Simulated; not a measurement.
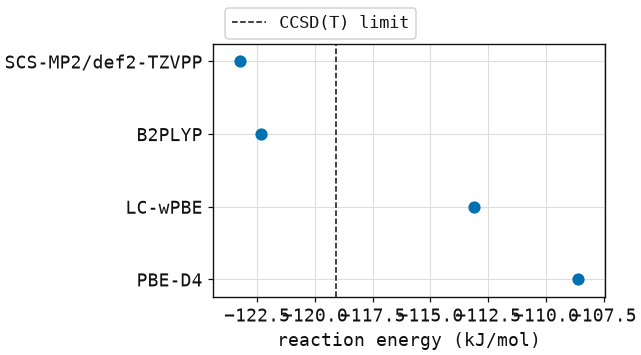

Electronic reaction energy of CH₆O₂Si (C[SiH](O)O) + CH₄O (CO) → CH₆O₃Si (CO[SiH](O)O) + CH₄ (C) (SMILES in brackets) at several levels (functionals in def2-TZVPP unless a basis is named), isolated molecules at PBE0-D4 triple-zeta geometries, minima by their frequencies, no zero-point or thermal terms. The line is frozen-core CCSD(T) at the basis limit (MP2 extrapolated from triple and quadruple zeta, plus CCSD(T) less MP2 in a smaller set). B2PLYP holds a correlation term that converges slowly with the basis, so part of the distance to the limit is basis error. No dispersion term is added to B2PLYP and LC-wPBE. The distance of SCS-MP2/def2-TZVPP to the limit includes basis error.

What range do the values span, the line included?

From −123.2 kJ/mol (SCS-MP2/def2-TZVPP) to −108.6 kJ/mol (PBE-D4).

Which level comes closest to the line (CCSD(T) limit), and which misses most?

Closest B2PLYP (−122.3 kJ/mol), against −119.1 kJ/mol; farthest PBE-D4 (−108.6 kJ/mol).

Note: one conformer of each flexible molecule.
